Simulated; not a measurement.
## Cd2C (model cell, started as cuprite): heat capacity C_V against temperature, fitted and tested on a withheld row

System: Cd2C (model cell, started as cuprite), 2 C and 4 Cd in the cell, space group Pn-3m. Cell as run: a = 4.881, b = 4.881, c = 4.881 Å, angles 90.0, 90.0, 90.0°, 6 atoms. From the study “Cd2C (model cell, started as cuprite): from the cell to its phonons”.

Method: DFT PBEsol, scalar-relativistic, plane waves, PAW. Settings shared by all rows: cutoff 420 eV, 6×6×6 k-mesh, 2×2×2 q-mesh, fixed occupations. The program's warnings: phonon interpolation lacks quadrupole term. Without the field, the optical modes at Γ span 57 to 598 cm⁻¹. With the macroscopic field of the longitudinal modes the top of the zone-centre spectrum lies at 632 cm⁻¹, against 598 cm⁻¹ without it. The starting cell was built on a prototype and not taken from a measurement, so the phase need not exist. These are harmonic frequencies at zero temperature: anharmonic shifts, linewidths and thermal expansion are left out.

Harmonic thermodynamic functions per atom, from the density of states. Interpolated from a 2×2×2 q mesh.

Computed values, one withheld:

```csv
temperature (K),heat capacity C_V (J/mol-atom/K)
0,0.00
50,10.07
100,14.36
200,18.32
300,20.92
400,22.36
500,?
600,23.67
700,23.99
800,24.20
900,24.35
1000,24.46
```

**Question.** Fit the rows given and predict the heat capacity C_V at temperature = 500 K.

**Law.** At high temperature the harmonic heat capacity approaches 3R as C_V = 3R (1 − Θ²/20T² + b/T⁴), a parabola in 1/T², with Θ the second-moment Debye temperature. Only rows above 0.85 × 3R are used. In symbols, C_V = c0 + c1 w + c2 w², w = 10⁴/T², with heat capacity C_V in J/mol-atom/K.

**Fit.** Least squares on 6 rows gives c0 = 24.9378, c1 = -49.1101 and c2 = 125.828.

```csv
temperature (K),w,computed,fit,computed − fit
400,0.0625,22.36,22.360,0.000
600,0.027778,23.67,23.671,-0.001
700,0.020408,23.99,23.988,0.002
800,0.015625,24.20,24.201,-0.001
900,0.012346,24.35,24.351,-0.001
1000,0.01,24.46,24.459,0.001
```

The intercept, 24.94, stands against 3R = 24.94 J/(mol K). From the linear term, Θ = √(−20 × 10⁴ c1 / c0) = 628 K.

**Prediction.** At temperature = 500 K, w = 0.04, so the law predicts 23.175 J/mol-atom/K. The computed value is 23.18 J/mol-atom/K, within one unit of its last digit of the prediction. The row lies between fitted rows, so this is an interpolation. The miss is of the size of the rounding of the printed values.

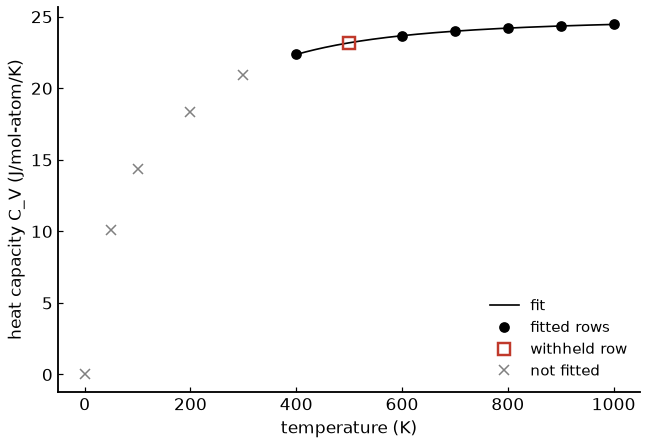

The rows, the fitted law and the withheld row.

The run (DFPT phonons, PBEsol, Cd2C, 6 atoms, k-mesh 6×6×6, cutoff 420 eV, q-mesh 2×2×2) took 71 s on 8 threads of Arm Neoverse V2, shared host.

[Logs are printed without paths, hosts, clocks, repeated set-up lines and the standing remarks that a program may print on its own settings, such as how far it seeks lower states.]

[Hosts, paths, dates, database ids (printed as entryN), source tags and the programs' standing remarks are cut or masked in the printed files.]
